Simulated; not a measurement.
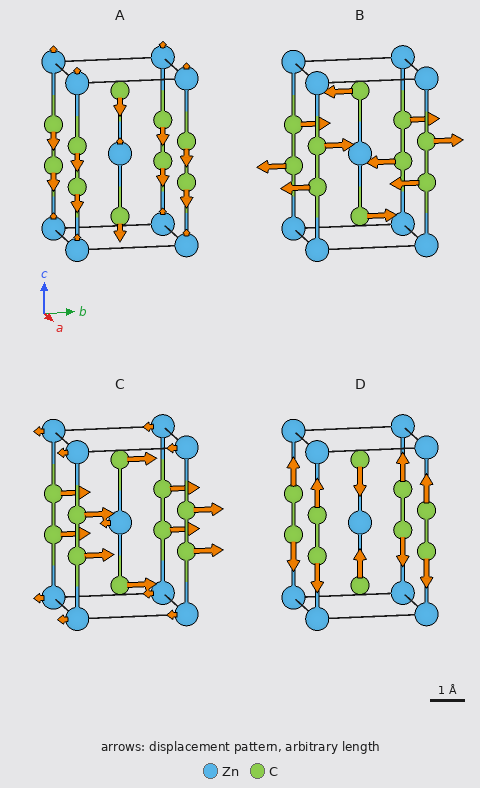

Four optical modes of a crystal of ZnC2 (a generated structure) relaxed at 30 GPa at the zone centre, in no order (one member of each degenerate set). The orange arrows give the relative displacements of the atoms. The picture is a ball-and-stick view of the conventional cell (2 times the calculation's cell), seen slightly off an axis. Lengths and directions refer to the drawn axes.

The calculation used DFT LDA, scalar-relativistic, plane waves, PAW. Set-up: plane-wave cutoff 420 eV; k-point mesh 8 × 8 × 8; occupations fixed; target pressure 30 GPa; no spin polarisation.

Frequencies are those without the non-analytic (LO–TO) term.

Question: Rank the modes by frequency, softest first.

Answer: C (206i cm⁻¹), B (404 cm⁻¹), A (621 cm⁻¹), D (2031 cm⁻¹). C, E_u: The C sublattice moves against the Zn sublattice, along b; the C–Zn, C–C bond lengths don't change to first order, so for these it is a bending, tilting or sliding motion; the kinetic energy is shared as C 73 %, Zn 27 %. B, E_g: The Zn atoms stay at rest; all motion is along b; atoms of one kind move against one another, with no net shift of their sublattice; the C–Zn, C–C bond lengths don't change to first order, so for these it is a bending, tilting or sliding motion. A, A₂u: The C sublattice moves against the Zn sublattice, along c; of the bonds it mainly stretches C–Zn, some lengthening while others shorten; the kinetic energy is shared as C 73 %, Zn 27 %. D, A₁g: The Zn atoms stay at rest; all motion is along c; atoms of one kind move against one another, with no net shift of their sublattice; of the bonds it mainly stretches C–C.

Timing: the LDA phonon run behind this took 59 s of wall time on one thread (processor not recorded). The program was a development build.
